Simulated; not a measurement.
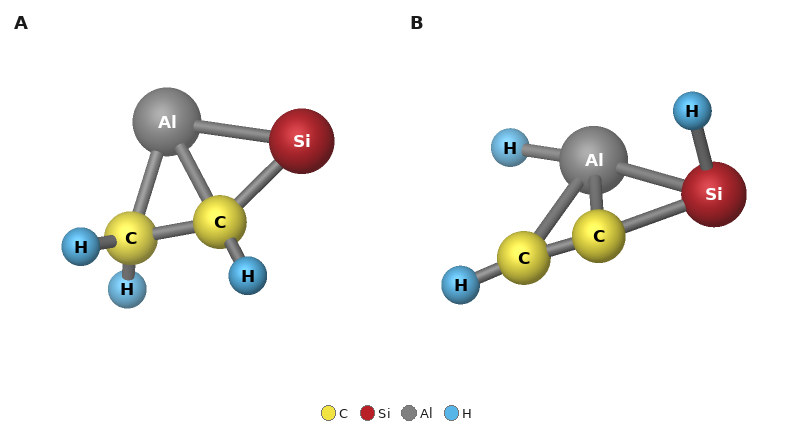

2 stationary structures of one formula. Geometries: PBE0-D4/def2-TZVP. Electronic energies: RHF-CCSD(T) (frozen core)/def2-TZVPP, without zero-point energy. No frequency run is at hand to confirm each as a minimum. Each is one conformer, not always the lowest.

Which is lowest in energy, and by how much?

A is lowest (Cs); B lies 0.681 eV above it (C1).

Give E(B) − E(A) in eV at these levels too: RHF-CCSD(T) (frozen core)/def2-TZVPP; r2SCAN-D4/def2-TZVPP; ωB97M-V/def2-TZVPP; B3LYP-D4/def2-TZVPP; PBE0-D4/def2-TZVPP; PBE0-D4/def2-TZVP; PBE-D4/def2-TZVPP.

```json
{"level": "RHF-CCSD(T) (frozen core)/def2-TZVPP", "E(B) − E(A) (eV)": "+0.681"}
{"level": "r2SCAN-D4/def2-TZVPP", "E(B) − E(A) (eV)": "+0.686"}
{"level": "ωB97M-V/def2-TZVPP", "E(B) − E(A) (eV)": "+0.685"}
{"level": "B3LYP-D4/def2-TZVPP", "E(B) − E(A) (eV)": "+0.614"}
{"level": "PBE0-D4/def2-TZVPP", "E(B) − E(A) (eV)": "+0.780"}
{"level": "PBE0-D4/def2-TZVP", "E(B) − E(A) (eV)": "+0.767"}
{"level": "PBE-D4/def2-TZVPP", "E(B) − E(A) (eV)": "+0.795"}
```

Timing: 14 timed runs behind this (inputs of 7 atoms) took 2.2 to 38 s of wall time each (median 4.7 s), on 2 threads of Arm Neoverse V1. Among them: PBE-D4/def2-TZVPP (2 runs), 2.2 s each; CCSD(T)/def2-TZVPP (2 runs), 33 to 34 s each. Each time covers all that its run computed. The hosts were shared, so the times are rough. The program was a development build.
